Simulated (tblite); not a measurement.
**Run report: CH6O4Si, geometry relaxation**

The run: geometry relaxation of CH6O4Si, SMILES CO[Si](O)(O)O. Method and program: GFN2-xTB geometry optimisation, gas phase (tblite 0.8.0).

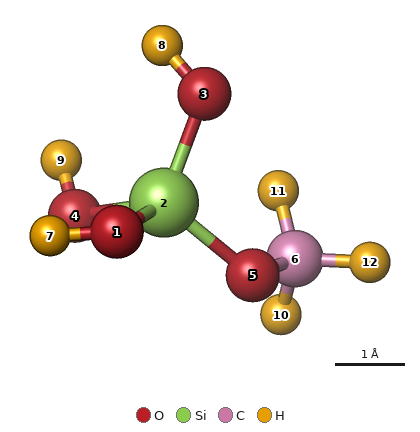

**Figure 1.** The structure as given in the input (ball-and-stick view, seen at a tilt; atoms are numbered from 1 in the order of the input). Bond lengths as drawn: C–H 1.10 to 1.12 Å, C–O 1.39 Å, H–O 0.96 to 0.99 Å and O–Si 1.69 to 1.73 Å.

**The input**
```
{"job": {"kind": "relax", "xc": "GFN2-xTB", "basis": "xTB"}, "charge": 0, "multiplicity": 1}
O      1.936520    -1.190360    -0.883481
Si     0.687734    -0.191754    -0.229592
O      0.736175     1.292141    -1.029918
O      1.040124    -0.092201     1.452991
O     -0.804874    -0.936168    -0.523721
C     -1.883057    -0.220846    -0.017133
H      2.674001    -1.328123    -0.271940
H      1.229994     2.008894    -0.554265
H      1.171000     0.806490     1.749638
H     -2.361302    -0.729095     0.858982
H     -1.643201     0.823394     0.227577
H     -2.672300    -0.223931    -0.782390
```

The first line tells a small driver script what to run in tblite; the rest is the geometry in Å.

Machine: 1 CPU thread, shared host.

Launch command:
```bash
OMP_NUM_THREADS=1 python <driver script> task.json out
```

**The program's output**
```
step      E/eV     max force
  0    -635.17505    2.772
  1    -635.51563    1.502
  2    -635.68042    1.200
  3    -635.71122    0.418
  4    -635.72479    0.291
  5    -635.73457    0.310
  6    -635.76220    0.398
  7    -635.77392    0.334
  8    -635.78399    0.277
  9    -635.79400    0.381
 10    -635.81000    0.449
 11    -635.82847    0.565
 12    -635.84876    0.513
 13    -635.86870    0.357
 14    -635.88772    0.470
 15    -635.90630    0.494
 16    -635.86958    1.605
 17    -635.92360    0.315
 18    -635.92911    0.247
 19    -635.94160    0.377
 20    -635.94873    0.349
 21    -635.96848    0.388
 22    -635.97692    0.284
 23    -635.98930    0.321
 24    -635.99762    0.424
 25    -636.00220    0.463
 26    -636.00943    0.142
 27    -636.01229    0.117
 28    -636.01463    0.128
 29    -636.01722    0.151
 30    -636.02140    0.193
 31    -636.02538    0.156
 32    -636.02785    0.128
 33    -636.02921    0.134
 34    -636.03072    0.139
 35    -636.03201    0.090
 36    -636.03269    0.064
 37    -636.03316    0.099
 38    -636.03366    0.097
 39    -636.03499    0.091
 40    -636.03623    0.090
 41    -636.03759    0.070
 42    -636.03844    0.068
 43    -636.03894    0.081
 44    -636.03956    0.086
 45    -636.04006    0.085
 46    -636.04064    0.103
 47    -636.04086    0.104
 48    -636.04147    0.078
 49    -636.04201    0.055
 50    -636.04249    0.046
 51    -636.04276    0.036
 52    -636.04289    0.031
 53    -636.04301    0.024
 54    -636.04313    0.023
 55    -636.04320    0.027
 56    -636.04324    0.027
 57    -636.04330    0.024
 58    -636.04341    0.029
 59    -636.04361    0.041
 60    -636.04392    0.052
 61    -636.04429    0.065
 62    -636.04466    0.066
 63    -636.04510    0.056
 64    -636.04567    0.065
 65    -636.04629    0.066
 66    -636.04686    0.067
 67    -636.04740    0.063
 68    -636.04814    0.089
 69    -636.04926    0.117
 70    -636.05046    0.135
 71    -636.04979    0.308
 72    -636.05266    0.111
 73    -636.05294    0.252
 74    -636.05470    0.073
 75    -636.05589    0.128
 76    -636.05709    0.103
 77    -636.05868    0.110
 78    -636.05872    0.101
 79    -636.05931    0.058
 80    -636.05953    0.072
 81    -636.06023    0.093
 82    -636.06088    0.083
 83    -636.06171    0.084
 84    -636.06259    0.066
 85    -636.06317    0.097
 86    -636.05854    0.394
 87    -636.06396    0.075
 88    -636.06434    0.047
 89    -636.06097    0.314
 90    -636.06498    0.036
 91    -636.06544    0.039
 92    -636.06237    0.346
 93    -636.06621    0.043
 94    -636.06678    0.046
 95    -636.06403    0.388
 96    -636.06799    0.053
 97    -636.06881    0.070
 98    -636.06704    0.418
 99    -636.07106    0.091
100    -636.07244    0.106
101    -636.07314    0.428
102    -636.07744    0.112
103    -636.08012    0.110
104    -636.08432    0.354
105    -636.09003    0.139
106    -636.09394    0.139
107    -636.09045    0.395
108    -636.09838    0.098
109    -636.09970    0.066
110    -636.10063    0.159
111    -636.10144    0.056
112    -636.10193    0.054
113    -636.10321    0.063
114    -636.10382    0.059
115    -636.10458    0.069
116    -636.10541    0.077
117    -636.10621    0.065
118    -636.10687    0.059
119    -636.10759    0.051
120    -636.10807    0.040
121    -636.10831    0.038
122    -636.10847    0.031
123    -636.10865    0.032
124    -636.10885    0.027
125    -636.10900    0.035
126    -636.10909    0.032
127    -636.10918    0.027
128    -636.10932    0.032
129    -636.10952    0.039
130    -636.10979    0.055
131    -636.11005    0.055
132    -636.11027    0.047
133    -636.11052    0.046
134    -636.11080    0.049
135    -636.11103    0.047
136    -636.11127    0.044
137    -636.11155    0.050
138    -636.11192    0.067
139    -636.11227    0.058
140    -636.11268    0.059
141    -636.11305    0.052
142    -636.11378    0.095
143    -636.11439    0.108
144    -636.11507    0.122
145    -636.11607    0.115
146    -636.11756    0.116
147    -636.11829    0.340
148    -636.12134    0.126
149    -636.12274    0.075
150    -636.12352    0.222
151    -636.12460    0.087
152    -636.12498    0.079
153    -636.12566    0.111
154    -636.12602    0.069
155    -636.12634    0.038
156    -636.12687    0.049
157    -636.12726    0.061
158    -636.12754    0.072
159    -636.12789    0.091
160    -636.12837    0.089
161    -636.12885    0.062
162    -636.12915    0.061
163    -636.12932    0.049
164    -636.12959    0.046
165    -636.13000    0.072
166    -636.13047    0.065
167    -636.13106    0.050
168    -636.13131    0.048
169    -636.13143    0.021
170    -636.13151    0.033
171    -636.13161    0.020
172    -636.13179    0.030
173    -636.13188    0.019
174    -636.13194    0.017
175    -636.13196    0.016
176    -636.13198    0.012
177    -636.13200    0.012
178    -636.13201    0.006
```

**Trajectory as extended XYZ (Å, eV, eV/Å), 18 of the 27 frames kept, from step=0 to step=178**
```
12
Properties=species:S:1:pos:R:3:forces:R:3 step=0 energy=-635.17505
O     1.9365   -1.1904   -0.8835   -1.4760   1.3750   1.2940
Si    0.6877   -0.1918   -0.2296    1.1560  -1.5400  -0.5830
O     0.7362    1.2921   -1.0299    0.5420  -0.2320   1.9040
O     1.0401   -0.0922    1.4530   -0.4640   0.3620  -2.0570
O    -0.8049   -0.9362   -0.5237    2.4390   1.1330   0.6740
C    -1.8831   -0.2208   -0.0171   -1.6180  -0.0610   0.1630
H     2.6740   -1.3281   -0.2719   -0.5560  -0.0140  -0.3860
H     1.2300    2.0089   -0.5543   -0.6880  -1.0190  -0.9030
H     1.1710    0.8065    1.7496   -0.0200  -0.1250   0.2380
H    -2.3613   -0.7291    0.8590    0.7230   0.3210  -0.3220
H    -1.6432    0.8234    0.2276   -0.1820  -0.3540   0.0480
H    -2.6723   -0.2239   -0.7824    0.1460   0.1560  -0.0690
12
Properties=species:S:1:pos:R:3:forces:R:3 step=14 energy=-635.88772
O     1.7698   -1.1383   -0.8675    0.1250   0.1570  -0.1940
Si    0.7579   -0.1098   -0.1428    0.2980  -0.2190  -0.2250
O     0.6415    1.3798   -0.7922    0.2440   0.2180  -0.0040
O     1.2348   -0.0014    1.4161    0.0860   0.0540   0.1310
O    -0.6718   -0.7781   -0.4337    0.1400  -0.2800   0.2110
C    -1.8919   -0.2474   -0.0419   -0.4630   0.0780  -0.0010
H     2.4881   -1.5421   -0.3905   -0.1060   0.0350   0.0890
H     1.3796    1.9866   -0.7774   -0.0590  -0.0990  -0.0670
H     1.0833    0.8127    1.8862   -0.0630  -0.0250   0.1150
H    -2.2891   -0.7960    0.8192    0.0850   0.0620  -0.0050
H    -1.8143    0.8122    0.1978   -0.0590   0.0430   0.0800
H    -2.5771   -0.3598   -0.8764   -0.2290  -0.0250  -0.1320
12
Properties=species:S:1:pos:R:3:forces:R:3 step=21 energy=-635.96848
O     1.8314   -1.0284   -0.9308    0.1940  -0.0070   0.1690
Si    0.7946   -0.0812   -0.1336   -0.1070   0.0810  -0.0180
O     0.6923    1.4312   -0.7338   -0.1210   0.0340  -0.1530
O     1.3439    0.0422    1.4101   -0.0910  -0.0280   0.0670
O    -0.6515   -0.7891   -0.3312   -0.0860   0.3410   0.1640
C    -1.9258   -0.2637   -0.0422   -0.0380  -0.0140   0.0120
H     2.3759   -1.6111   -0.4024   -0.1420   0.0610  -0.1350
H     1.4640    1.9699   -0.8843    0.0200  -0.1200  -0.0050
H     1.0250    0.7607    1.9553    0.0300  -0.1770  -0.0660
H    -2.3440   -0.8000    0.8161    0.0670   0.0840   0.0100
H    -1.9048    0.8112    0.1701    0.1050  -0.1960  -0.0070
H    -2.5901   -0.4233   -0.8967    0.1700  -0.0590  -0.0390
12
Properties=species:S:1:pos:R:3:forces:R:3 step=35 energy=-636.03201
O     1.8941   -0.8654   -0.9115    0.0380  -0.0490   0.0260
Si    0.8200    0.0179   -0.0897    0.0270   0.0510   0.0680
O     0.7225    1.4909   -0.7733    0.0020   0.0180   0.0310
O     1.3900    0.0825    1.4448    0.0110   0.0350   0.0050
O    -0.6105   -0.7281   -0.1730    0.0320  -0.0460  -0.0230
C    -1.9269   -0.2804   -0.0299    0.0280   0.0120  -0.0010
H     2.1658   -1.6962   -0.5321   -0.0210   0.0140  -0.0370
H     1.5300    1.9098   -1.0626   -0.0750  -0.0460   0.0120
H     0.9681    0.6154    2.1136   -0.0230  -0.0330  -0.0770
H    -2.3809   -0.7849    0.8259   -0.0160   0.0000   0.0360
H    -1.9795    0.7972    0.1167    0.0240   0.0590   0.0000
H    -2.4817   -0.5402   -0.9323   -0.0280  -0.0150  -0.0410
12
Properties=species:S:1:pos:R:3:forces:R:3 step=42 energy=-636.03844
O     1.9149   -0.8399   -0.8951    0.0100   0.0060  -0.0080
Si    0.8358    0.0273   -0.0622    0.0080   0.0180  -0.0180
O     0.7098    1.4993   -0.7396   -0.0670   0.0060   0.0080
O     1.4148    0.1180    1.4648   -0.0270  -0.0510  -0.0230
O    -0.5892   -0.7347   -0.1469    0.0140  -0.0250   0.0150
C    -1.9062   -0.2782   -0.0343   -0.0230   0.0000   0.0240
H     2.1038   -1.7220   -0.5924    0.0170  -0.0270  -0.0020
H     1.4941    1.8876   -1.1138    0.0290   0.0310  -0.0180
H     0.9224    0.5787    2.1366   -0.0180   0.0220   0.0300
H    -2.3737   -0.7597    0.8276   -0.0160  -0.0020   0.0500
H    -1.9609    0.8036    0.0867    0.0530   0.0200  -0.0250
H    -2.4548   -0.5616   -0.9346    0.0190   0.0020  -0.0310
12
Properties=species:S:1:pos:R:3:forces:R:3 step=56 energy=-636.04324
O     1.9349   -0.8326   -0.8934   -0.0030  -0.0090   0.0080
Si    0.8354    0.0078   -0.0600   -0.0010   0.0040  -0.0020
O     0.6689    1.4821   -0.7254   -0.0040   0.0100   0.0010
O     1.3892    0.0983    1.4759    0.0020  -0.0010  -0.0020
O    -0.5818   -0.7732   -0.1456    0.0010  -0.0060   0.0070
C    -1.8836   -0.2688   -0.0338   -0.0020  -0.0010  -0.0020
H     2.1133   -1.7260   -0.6165    0.0140   0.0050  -0.0050
H     1.4350    1.8965   -1.1113   -0.0020  -0.0050   0.0040
H     0.8926    0.5794    2.1317    0.0090  -0.0110   0.0040
H    -2.3631   -0.7095    0.8444    0.0060   0.0130   0.0040
H    -1.8864    0.8174    0.0579   -0.0170  -0.0030  -0.0210
H    -2.4435   -0.5529   -0.9272   -0.0040   0.0030   0.0050
12
Properties=species:S:1:pos:R:3:forces:R:3 step=63 energy=-636.04510
O     1.9427   -0.8171   -0.8940   -0.0190   0.0010  -0.0310
Si    0.8334   -0.0007   -0.0492   -0.0020  -0.0460  -0.0230
O     0.6418    1.4687   -0.7181    0.0310   0.0270   0.0330
O     1.4025    0.0766    1.4818   -0.0240   0.0330  -0.0130
O    -0.5862   -0.7796   -0.1277   -0.0240   0.0100  -0.0090
C    -1.8840   -0.2570   -0.0424   -0.0190   0.0010   0.0150
H     2.1528   -1.7084   -0.6340   -0.0120   0.0080   0.0270
H     1.4049    1.8893   -1.1027    0.0030   0.0200  -0.0040
H     0.9024    0.5375    2.1496    0.0140  -0.0160   0.0040
H    -2.3597   -0.6378    0.8650   -0.0170   0.0100   0.0070
H    -1.8832    0.8329   -0.0197    0.0370  -0.0010  -0.0040
H    -2.4567   -0.5860   -0.9119    0.0330  -0.0450  -0.0020
12
Properties=species:S:1:pos:R:3:forces:R:3 step=77 energy=-636.05868
O     1.8830   -0.7770   -0.9610    0.0200  -0.0110   0.0300
Si    0.8235    0.0002   -0.0159    0.0230  -0.0190  -0.0160
O     0.6065    1.4935   -0.6214   -0.0340  -0.0160   0.0110
O     1.4774    0.0081    1.4808   -0.0040  -0.0060  -0.0090
O    -0.6018   -0.7722   -0.0025   -0.0050   0.0370  -0.0070
C    -1.8922   -0.2321   -0.0784   -0.0420   0.0370   0.0060
H     2.2297   -1.6066   -0.6467   -0.0070  -0.0020  -0.0240
H     1.3320    1.8956   -1.0894    0.0110   0.0220   0.0030
H     0.9550    0.3113    2.2177    0.0190   0.0100   0.0100
H    -2.3681   -0.3055    0.9055   -0.0130   0.0090  -0.0710
H    -1.8661    0.8162   -0.3870   -0.0060  -0.1100   0.0040
H    -2.4681   -0.8128   -0.8049    0.0380   0.0480   0.0620
12
Properties=species:S:1:pos:R:3:forces:R:3 step=84 energy=-636.06259
O     1.8749   -0.7572   -0.9731   -0.0050  -0.0230  -0.0040
Si    0.8236   -0.0013    0.0002   -0.0060   0.0080   0.0210
O     0.5807    1.4943   -0.5911    0.0570  -0.0010  -0.0140
O     1.5097   -0.0318    1.4818   -0.0320   0.0350   0.0260
O    -0.6109   -0.7542    0.0615   -0.0200   0.0000   0.0250
C    -1.8970   -0.2189   -0.0940    0.0000   0.0070  -0.0090
H     2.2605   -1.5733   -0.6674   -0.0310   0.0230  -0.0180
H     1.2922    1.9119   -1.0702   -0.0360  -0.0170   0.0500
H     0.9929    0.2184    2.2438    0.0450   0.0000  -0.0480
H    -2.3834   -0.1508    0.8848    0.0300   0.0180  -0.0460
H    -1.8584    0.7728   -0.5485   -0.0090  -0.0580   0.0290
H    -2.4739   -0.8916   -0.7310    0.0040   0.0070  -0.0140
12
Properties=species:S:1:pos:R:3:forces:R:3 step=98 energy=-636.06704
O     1.7959   -0.7225   -1.0128   -0.0300  -0.0220   0.0220
Si    0.8229    0.0263    0.0519   -0.0100  -0.0490   0.0160
O     0.5700    1.5304   -0.5057   -0.0380  -0.0010   0.0120
O     1.5982   -0.0729    1.4826   -0.0380   0.0170   0.0150
O    -0.6259   -0.6759    0.2618   -0.1530   0.1490  -0.0800
C    -1.8987   -0.2252   -0.1341   -0.0410   0.0880  -0.0040
H     2.1998   -1.5423   -0.7397   -0.0260   0.0430  -0.0400
H     1.2533    1.9690   -1.0038    0.0440  -0.0260   0.0260
H     1.1022    0.0658    2.2856    0.0430   0.0240  -0.0400
H    -2.4300    0.1507    0.7595    0.1020  -0.1990  -0.3530
H    -1.8366    0.5900   -0.8718    0.0520  -0.2710   0.2450
H    -2.4403   -1.0747   -0.5768    0.0950   0.2470   0.1810
12
Properties=species:S:1:pos:R:3:forces:R:3 step=105 energy=-636.09003
O     1.7322   -0.7112   -1.0336   -0.0270  -0.1160   0.0720
Si    0.8124    0.0428    0.0762    0.0190   0.0230  -0.0230
O     0.5740    1.5499   -0.4838    0.0320   0.0020  -0.0030
O     1.6353   -0.0604    1.4770    0.0420  -0.0350  -0.0820
O    -0.6406   -0.6170    0.3663    0.0250   0.0290   0.0070
C    -1.8911   -0.2474   -0.1475   -0.0130   0.0510  -0.0120
H     2.0938   -1.5647   -0.8026   -0.0300   0.1020  -0.0550
H     1.2939    1.9898   -0.9295   -0.0340  -0.0300   0.0320
H     1.1704    0.0953    2.2917   -0.0280   0.0340   0.0840
H    -2.4867    0.1868    0.6615   -0.0050  -0.0590  -0.0480
H    -1.7909    0.4913   -0.9423   -0.0030  -0.0150   0.0000
H    -2.3919   -1.1367   -0.5365    0.0220   0.0140   0.0280
12
Properties=species:S:1:pos:R:3:forces:R:3 step=119 energy=-636.10759
O     1.5637   -0.7210   -1.0617   -0.0210   0.0020   0.0080
Si    0.7983    0.1016    0.1161    0.0340  -0.0220  -0.0110
O     0.6469    1.6267   -0.4249   -0.0030  -0.0170   0.0130
O     1.6977   -0.0744    1.4587    0.0150  -0.0140  -0.0200
O    -0.6749   -0.4369    0.5255    0.0100   0.0340  -0.0070
C    -1.8837   -0.2920   -0.1696   -0.0060   0.0100  -0.0060
H     1.8798   -1.6018   -0.8787   -0.0110   0.0440   0.0100
H     1.3909    2.0480   -0.8474   -0.0200  -0.0460   0.0090
H     1.3160    0.1445    2.3031   -0.0200   0.0150   0.0030
H    -2.6106    0.1801    0.4953    0.0070  -0.0110  -0.0060
H    -1.7634    0.3235   -1.0603   -0.0020   0.0020   0.0080
H    -2.2499   -1.2798   -0.4593    0.0170   0.0040  -0.0010
12
Properties=species:S:1:pos:R:3:forces:R:3 step=126 energy=-636.10909
O     1.5336   -0.7160   -1.0682   -0.0150  -0.0150   0.0130
Si    0.7990    0.1126    0.1234   -0.0010   0.0110  -0.0040
O     0.6686    1.6413   -0.4094   -0.0040   0.0110  -0.0010
O     1.7049   -0.0816    1.4586   -0.0050  -0.0080  -0.0040
O    -0.6810   -0.3902    0.5496    0.0130  -0.0160   0.0240
C    -1.8799   -0.2985   -0.1698    0.0050  -0.0030  -0.0010
H     1.8297   -1.6032   -0.8851    0.0180   0.0020  -0.0110
H     1.4100    2.0366   -0.8589    0.0030  -0.0040  -0.0100
H     1.3278    0.1569    2.3000    0.0030   0.0060   0.0070
H    -2.6348    0.1480    0.4797   -0.0170  -0.0050  -0.0010
H    -1.7676    0.3142   -1.0627    0.0050   0.0260  -0.0080
H    -2.1994   -1.3018   -0.4605   -0.0050  -0.0050  -0.0030
12
Properties=species:S:1:pos:R:3:forces:R:3 step=140 energy=-636.11268
O     1.5072   -0.7453   -1.0608    0.0240   0.0200  -0.0060
Si    0.7951    0.1016    0.1312   -0.0020   0.0030  -0.0120
O     0.6953    1.6262   -0.4258   -0.0150  -0.0090  -0.0030
O     1.6899   -0.0877    1.4754   -0.0190   0.0200  -0.0190
O    -0.6921   -0.3685    0.5710    0.0220   0.0020   0.0270
C    -1.8870   -0.2841   -0.1554    0.0310   0.0150   0.0060
H     1.8963   -1.5938   -0.8738   -0.0180  -0.0270   0.0490
H     1.4076    1.9639   -0.9623   -0.0150  -0.0030   0.0200
H     1.3140    0.2054    2.3013    0.0350  -0.0230  -0.0250
H    -2.6799    0.0096    0.5334   -0.0270  -0.0060   0.0160
H    -1.8133    0.4519   -0.9544   -0.0100   0.0170  -0.0230
H    -2.1222   -1.2608   -0.5831   -0.0050  -0.0100  -0.0300
12
Properties=species:S:1:pos:R:3:forces:R:3 step=147 energy=-636.11829
O     1.5316   -0.8058   -1.0308   -0.0680   0.1290   0.0040
Si    0.8016    0.0860    0.1182   -0.0030   0.0110   0.0760
O     0.6747    1.5889   -0.4876   -0.0700  -0.0440   0.0240
O     1.7010   -0.0374    1.4698   -0.1010   0.0390   0.0480
O    -0.6872   -0.3672    0.5771   -0.0470  -0.0560  -0.0470
C    -1.8869   -0.2678   -0.1426   -0.1060   0.1170  -0.1020
H     1.8945   -1.6549   -0.8052    0.0220  -0.0840   0.0610
H     1.3809    1.9343   -1.0227    0.0800   0.0280  -0.0470
H     1.3248    0.2749    2.2920    0.0710  -0.0590  -0.1610
H    -2.7073   -0.1982    0.5865    0.1980   0.0020  -0.2040
H    -1.8819    0.6245   -0.7877   -0.0450  -0.2590   0.2150
H    -2.0350   -1.1588   -0.7703    0.0680   0.1770   0.1330
12
Properties=species:S:1:pos:R:3:forces:R:3 step=161 energy=-636.12885
O     1.4803   -0.8356   -1.0100    0.0250  -0.0230  -0.0050
Si    0.7901    0.1060    0.1219    0.0120  -0.0030   0.0040
O     0.6781    1.5892   -0.5337    0.0310  -0.0090   0.0000
O     1.7158    0.0042    1.4535    0.0210  -0.0080  -0.0230
O    -0.6915   -0.3399    0.6065    0.0100   0.0300   0.0240
C    -1.8742   -0.2746   -0.1408   -0.0320   0.0010  -0.0400
H     1.7811   -1.7047   -0.7595    0.0060   0.0170  -0.0010
H     1.4187    1.9239   -1.0333   -0.0370  -0.0120   0.0130
H     1.3741    0.3375    2.2774   -0.0160   0.0070   0.0040
H    -2.7088   -0.3578    0.5568   -0.0030   0.0130  -0.0200
H    -1.9369    0.6701   -0.6850   -0.0170  -0.0470   0.0370
H    -1.9161   -1.0999   -0.8571    0.0030   0.0340   0.0060
12
Properties=species:S:1:pos:R:3:forces:R:3 step=168 energy=-636.13131
O     1.4623   -0.8671   -0.9976   -0.0060   0.0010   0.0090
Si    0.7871    0.1012    0.1219    0.0080   0.0130   0.0000
O     0.6884    1.5763   -0.5526    0.0110   0.0060  -0.0080
O     1.7207    0.0043    1.4484    0.0020   0.0060   0.0060
O    -0.7009   -0.3057    0.6234    0.0020   0.0000  -0.0170
C    -1.8789   -0.2640   -0.1349   -0.0300   0.0160   0.0060
H     1.8008   -1.7134   -0.7200    0.0030  -0.0040  -0.0020
H     1.4150    1.8918   -1.0831   -0.0100  -0.0100   0.0090
H     1.3909    0.3635    2.2669   -0.0040  -0.0030  -0.0140
H    -2.7114   -0.4562    0.5440    0.0100  -0.0050  -0.0290
H    -2.0052    0.7148   -0.6027    0.0220  -0.0330   0.0270
H    -1.8581   -1.0270   -0.9170   -0.0090   0.0120   0.0120
12
Properties=species:S:1:pos:R:3:forces:R:3 step=178 energy=-636.13201
O     1.4742   -0.8836   -0.9864    0.0020  -0.0030  -0.0030
Si    0.7891    0.0950    0.1176    0.0010   0.0010  -0.0010
O     0.6812    1.5597   -0.5774    0.0030   0.0050  -0.0010
O     1.7204    0.0240    1.4473    0.0020  -0.0010   0.0010
O    -0.6962   -0.3211    0.6195    0.0000  -0.0030   0.0010
C    -1.8800   -0.2571   -0.1281   -0.0050  -0.0020   0.0000
H     1.8145   -1.7257   -0.6982   -0.0010   0.0000   0.0000
H     1.4076    1.8718   -1.1098   -0.0030  -0.0030   0.0020
H     1.3805    0.3848    2.2607   -0.0020   0.0020   0.0010
H    -2.7042   -0.5133    0.5382    0.0000   0.0020   0.0000
H    -2.0265    0.7479   -0.5265    0.0000  -0.0010   0.0000
H    -1.8497   -0.9640   -0.9602    0.0030   0.0020   0.0010
```

**Results in brief**

- outcome: converged
- total energy: −636.1320 eV
- wall time: 2 s
- peak memory: 0.18 GiB

Hardware: one thread of Intel Xeon Platinum 8488C. The machine was shared with other jobs.
